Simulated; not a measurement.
**H₄SSi (SMILES [SiH2-][SH2+]): density, localisation and related maps**

The calculation's input:

```
crystal:
  periodic: [false, false, false]
  atoms:
    - {symbol: S, position_ang: [-1.495549, -2.023183, -1.241180]}
    - {symbol: Si, position_ang: [-1.046827, -1.599580, -3.512125]}
    - {symbol: H, position_ang: [0.363365, -1.136180, -3.180245]}
    - {symbol: H, position_ang: [-1.689282, -0.246731, -3.237644]}
    - {symbol: H, position_ang: [-0.879627, -3.201200, -1.040637]}
    - {symbol: H, position_ang: [-0.632850, -1.365246, -0.437477]}
basis:
  gaussian: {orbitals: def2-TZVPD}
hamiltonian: {xc: pbe0}
output: {forces: true, orbitals: {seedname: orbitals}}
```

Command:

```sh
dft run input.yaml --threads 2 --pin off --max-ram 4350MiB --events-out events.jsonl --progress --plain --runs-dir runs
```

Geometry: PBE0-D4/def2-TZVP.

Method: isolated molecule in a Gaussian basis; Kohn-Sham density functional theory, functional PBE0.

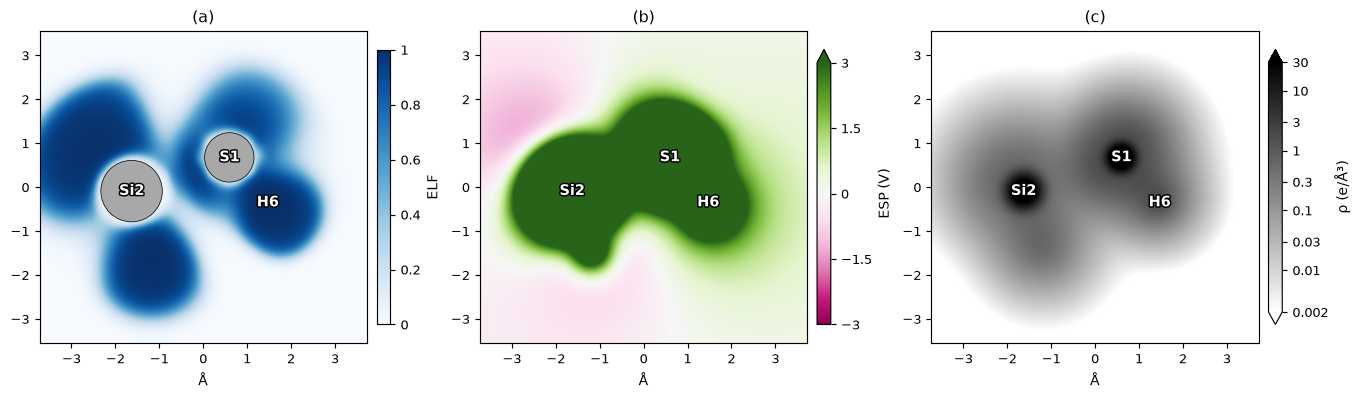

Figure 1. (a) ELF; (b) electrostatic potential; (c) total electron density on the plane of atoms Si2, S1 and H6. Grey discs cover the atomic cores in the ELF map.

Q: Read the bonding off the picture.

A:
- The section cuts through S, Si and H sites.
- Si–S (2.35 Å): the density is about 0.52 e/Å³ at the midpoint, with its minimum of 0.4 e/Å³ about 0.9 Å from Si; the ELF peaks at about 0.95 between the atoms; localised, covalent bonding.
- S–H (1.35 Å): ρ at the midpoint is about 1.5 e/Å³; the ELF climbs to about 1 towards the hydrogen, as it does in any bond to H: a covalent bond by its length.
- The ELF also peaks beside Si2 and S1, away from the bonds: lone-pair regions.
- In this plane, outside the dense part of the molecule, the potential is most negative (−1.2 V) near H4, which lies off the plane.

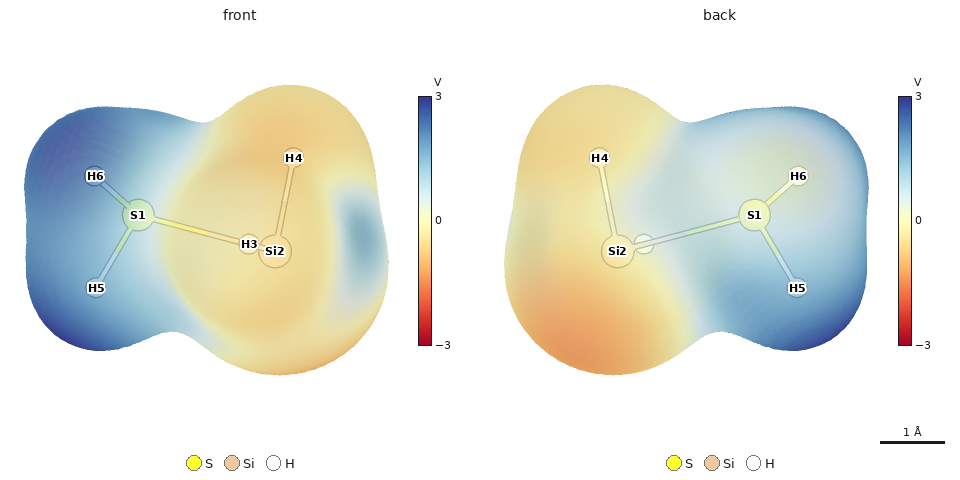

Figure 2. The molecular electrostatic potential painted on the density surface at 0.004 e/bohr³, seen from the front and from behind; red is negative and blue positive.

Q: Which sites attract a positive test charge, and which a negative one?

A: A positive charge is drawn to the negative regions and a negative charge to the positive ones. The most negative region (about −1.4 V) lies over H4, the most positive (about +2.9 V) over H5.

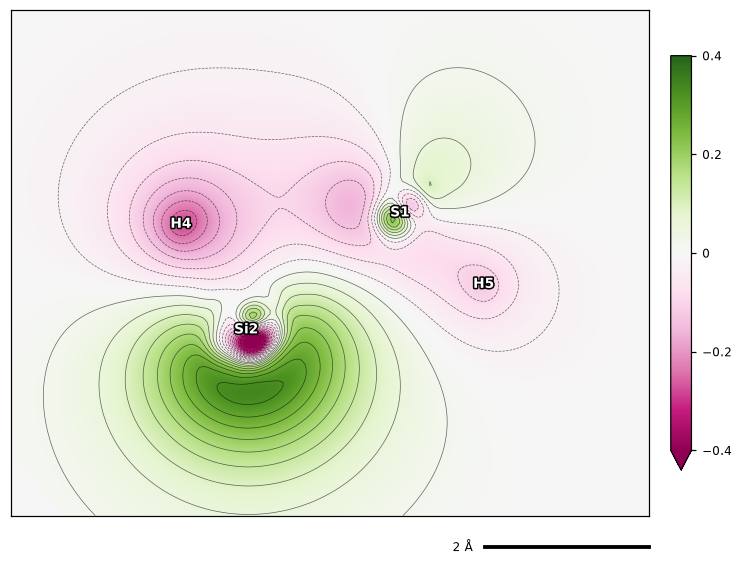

Figure 3. One frontier orbital on the plane of atoms Si2, S1 and H5 (values in Å⁻³ᐟ²; the overall sign is arbitrary).

Q: Which orbital is it: HOMO or LUMO?

A: The HOMO, at −5.93 eV. By Hirshfeld shares it lies mainly on Si2 (about 75 %), H3 (about 10 %), S1 (about 10 %) and H4 (about 5 %).

The run behind this (6 atoms in its input) needed 1.8 s of wall time on 2 threads of Arm Neoverse V1. The host was shared, and the program was a development build.
